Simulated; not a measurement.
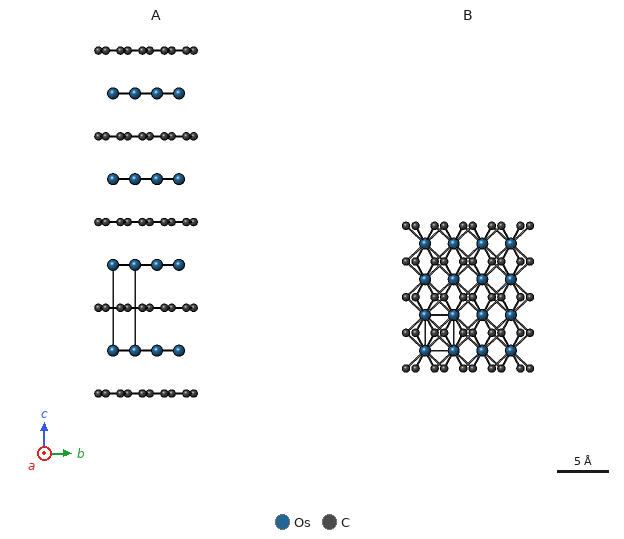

Two geometries of crystalline OsC₂ (a generated structure, set up in P6/mmm) (coarse preliminary run), drawn at one scale. One is the start of a relaxation, the other its converged end. A ball-and-stick model of the cell of the calculation, repeated 1 × 3 × 3 with one cell outlined, seen along the a axis.

Method: DFT PBE, scalar-relativistic, plane waves, PAW. (plane-wave cutoff 420 eV; k-point mesh 6 × 6 × 6; occupations gaussian; smearing width 0.1 eV; no spin polarisation; cell and atoms relaxed; force threshold 0.04 eV/Å; at most 70 steps)

### Which one is relaxed?

Structure A is the relaxed one. No atom moves by more than 0.005 Å relative to the cell. The volume changes by +41.8 %, with a = b 3.273 → 2.514 Å (−23.2 %), c 3.535 → 8.496 Å (+140.3 %). Near-neighbour distances that change, for instance: C–Os 2.588 → 4.489 Å, Os–Os 3.273 → 2.514 Å, C–C 1.890 → 1.452 Å. New near contacts form: C–C (1.89 → 1.45 Å). Near contacts open: C–Os (2.59 → 4.49 Å). The space group stays P6/mmm (No. 191). The energy falls by 6.766 eV per cell of the calculation in 34 accepted moves (39 points after the start). All forces vanish by symmetry, so only the cell relaxes. Pressure: −35.55 GPa at the start and 0.08 GPa at the end. The SCF was repeated 5 times at an unchanged geometry on a basis and grid sized afresh for the cell, which shifted the energy by 0.402 eV per cell of the calculation at most. Cost: 48 s on 1 thread of Intel(R) Xeon(R) Platinum 8488C (Sapphire Rapids), with other jobs on the host, peak memory 0.38 GiB.
